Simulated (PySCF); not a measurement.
**C₂H₂O₄, SMILES `OC(=O)C(O)=O`: what the electrons do**

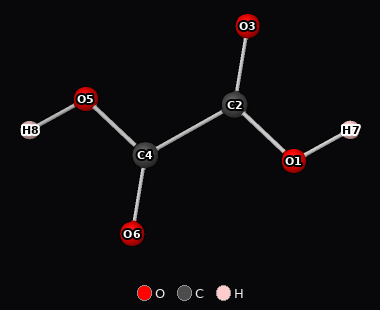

The molecule, with its atoms numbered as below. No frequency check shows the geometry to be a minimum.

Coordinates in Å:

```
O1      -1.4745    0.9474    0.0000
C2      -0.7543   -0.1629    0.0000
O3      -1.2037   -1.2730    0.0000
C4       0.7543    0.1629    0.0000
O5       1.4745   -0.9474    0.0000
O6       1.2037    1.2730    0.0000
H7      -2.4263    0.7500    0.0000
H8       2.4263   -0.7500    0.0000
```

## 1. Bonding charge

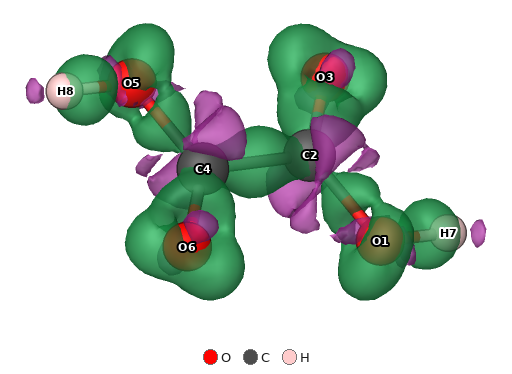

Deformation density (molecule less spherical, spin-averaged free atoms at the same positions), surfaces at ±0.13 e/Å³; green: gain, purple: loss.

Level of theory: TPSS/def2-SVP (PySCF), at a geometry from GFN2-xTB.

Q: How much density has each bond gained at its critical point, relative to the free atoms?

A: O1–H7 and O5–H8: +0.71 e/Å³ at the bond critical point (bond length 0.97 Å, Mayer order 0.9). C2–O3 and C4–O6: +0.62 e/Å³ at the bond critical point (bond length 1.20 Å, Mayer order 2.1). C2–C4: +0.53 e/Å³ at the bond critical point (bond length 1.54 Å, Mayer order 0.8). O1–C2 and C4–O5: +0.26 e/Å³ at the bond critical point (bond length 1.32 Å, Mayer order 1.3). In all, 1.8 electrons gather in the regions of gain relative to the promolecule.

Q: Where do the Hirshfeld charges lie?

A: The highest Hirshfeld charge is on H7 and H8 (+0.19 e), the lowest on O3 and O6 (−0.24 e).

## 2. Bond critical points

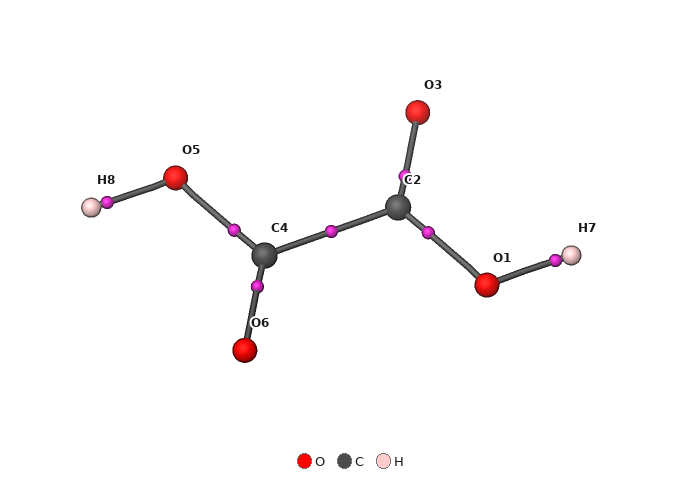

Molecular graph of the electron density (QTAIM): bond paths, bond critical points (magenta), ring points (cyan, if any); weak paths are dashed.

Q: How many critical points of each kind are there, and does the count close?

A: 8 nuclei, 7 bond, 0 ring and 0 cage critical points: 8 − 7 + 0 − 0 = 1, as the Poincaré–Hopf relation requires.

Q: What does the calculation give at each kind of bond critical point?

A:
| bond | length (Å) | ρ (a.u.) | ∇²ρ (a.u.) | ε | H (a.u.) |
| --- | --- | --- | --- | --- | --- |
| C2–O3 (2 alike) | 1.198 | 0.420 | +0.46 | 0.12 | −0.739 |
| O1–H7 (2 alike) | 0.972 | 0.345 | −2.24 | 0.01 | −0.623 |
| O1–C2 (2 alike) | 1.323 | 0.312 | −0.24 | 0.03 | −0.502 |
| C2–C4 | 1.543 | 0.249 | −0.60 | 0.12 | −0.200 |

Q: What kind of interaction is C2–O3?

A: Polar or intermediate (positive Laplacian, negative energy density H): ρ = 0.420, ∇²ρ = +0.46, H = −0.739 a.u.

## 3. Local ionisation energy

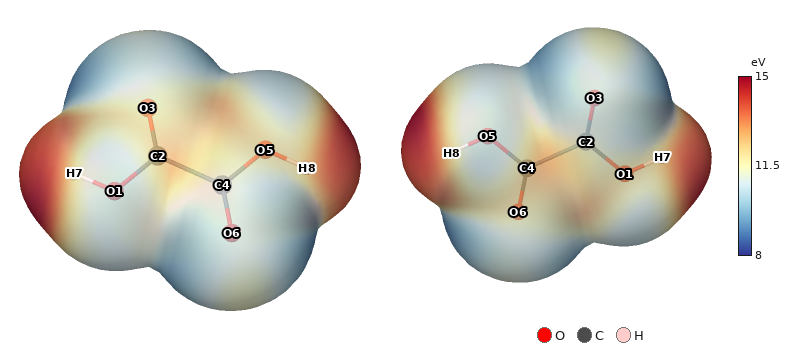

Average local ionisation energy on the surface of electron density 0.001 a.u. (back view left, front view right).

Q: Locate the minima of the map.

A: The lowest value is 8.9 eV, near O6 (1.79 Å) and H8 (1.96 Å). Further minima include 9.2 eV, 1.7 Å from O3; 10.4 eV, off the molecular plane, over O5 (1.7 Å), and at like points elsewhere. For comparison, the highest occupied orbital lies at −6.3 eV.

Q: What volume does the surface enclose, and what is the dipole moment?

A: About 88 Å³; the dipole moment is 0.0 D.

## 4. Removing or adding an electron

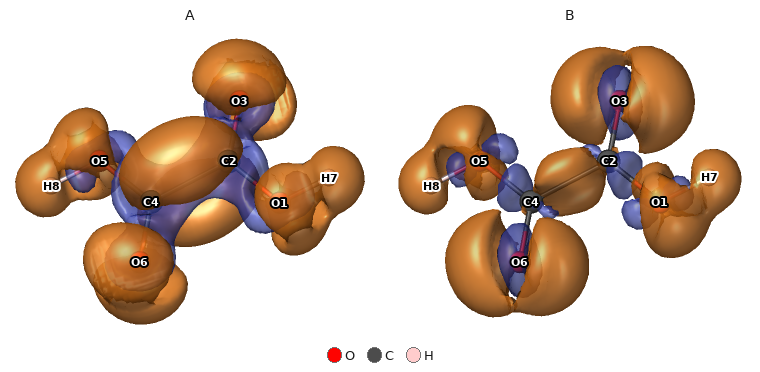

The two Fukui functions at ±0.02 e/Å³ (orange positive, blue negative).

Method: r2SCAN/6-311G**; geometry: GFN2-xTB; program: PySCF.

Q: Which panel is f⁻ (electron removed) and which f⁺ (electron added)?

A: A is f⁺, B is f⁻. f⁻ (Hirshfeld-condensed) is largest on O3 and O6 (0.25 each); the vertical ionisation energy is 10.10 eV. f⁺ (Hirshfeld-condensed) is largest on O3 and O6 (0.18 each) and C2 and C4 (0.16 each); the vertical electron affinity is −0.60 eV (the stability of the anion's solution wasn't checked; negative, but this basis has no diffuse functions, so it doesn't show that the anion is unbound).

Q: What chemical potential and hardness follow from the two energies?

A: μ = −(I + A)/2 = −4.75 eV and η = I − A = 10.70 eV.

## 5. Localised orbitals

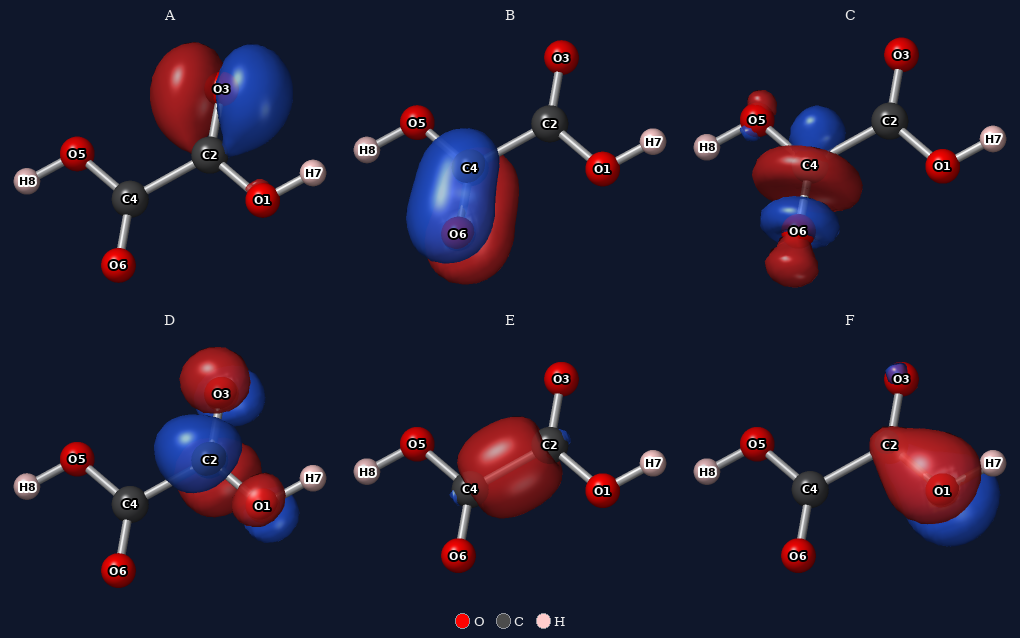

Intrinsic bond orbitals (IBO), occupied and valence-virtual; each surface holds about 80 % of the orbital's density. Energies are diagonal elements of the Fock matrix.

Level of theory: PBE0/cc-pVDZ (PySCF), at a geometry from GFN2-xTB.

Q: What does each orbital represent in a Lewis picture?

A: By panel:
- A: lone pair on O3 (p-type) (O3 91 %, C2 6 %; −9.5 eV)
- B: π bond O6–C4 (O6 66 %, C4 33 %; −11.5 eV)
- C: σ* orbital C4–O6 (C4 59 %, O6 39 %; 15.7 eV)
- D: π* orbital C2–O3 (C2 58 %, O3 30 %, O1 11 %; 1.0 eV)
- E: σ bond C2–C4 (C2 49 %, C4 49 %; −18.0 eV)
- F: lone pair on O1 (p-type) (O1 89 %, C2 9 %; −11.3 eV)

Q: How do all the valence pairs divide up?

A: 17 pairs: 8 lone pairs, 7 σ bonds and 2 two-centre π bonds.

## 6. The π system

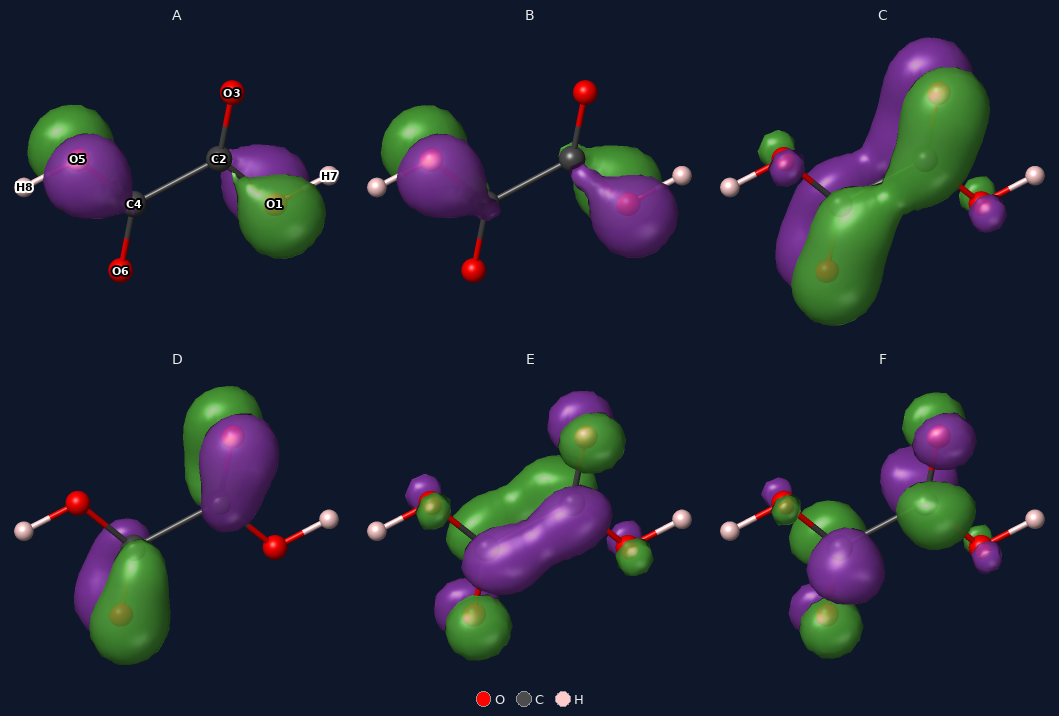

Natural orbitals of the π active space, CASSCF(8,6), singlet state, in order of falling occupation.

Method: 6-311G** basis; geometry: GFN2-xTB; program: PySCF.

Q: What are the natural occupation numbers?

A: A 2.00, B 2.00, C 1.94, D 1.93, E 0.08, F 0.05.

Q: How multiconfigurational is the state?

A: The leading determinant weighs 0.94; the effective number of unpaired electrons, Σ n²(2−n)², is 0.06; the most occupied of the weakly occupied orbitals holds 0.08 e, as in an ordinary closed-shell π system. The active space lowers the energy by 1.65 eV against Hartree–Fock.

Q: Where does the lowest triplet lie relative to the singlet, at this geometry and within this active space?

A: 6.14 eV above it by strongly contracted NEVPT2 (+5.97 eV by CASSCF); a small basis tends to put such gaps a few tenths of an eV too high. This is a vertical energy for π states alone; a state that uses lone pairs or σ orbitals may lie lower.

The PySCF runs shown took 10 s, 6.7 min, 6.2 s and 21 s on 1 thread of Intel(R) Xeon(R) 6975P-C (Granite Rapids) (shared host).
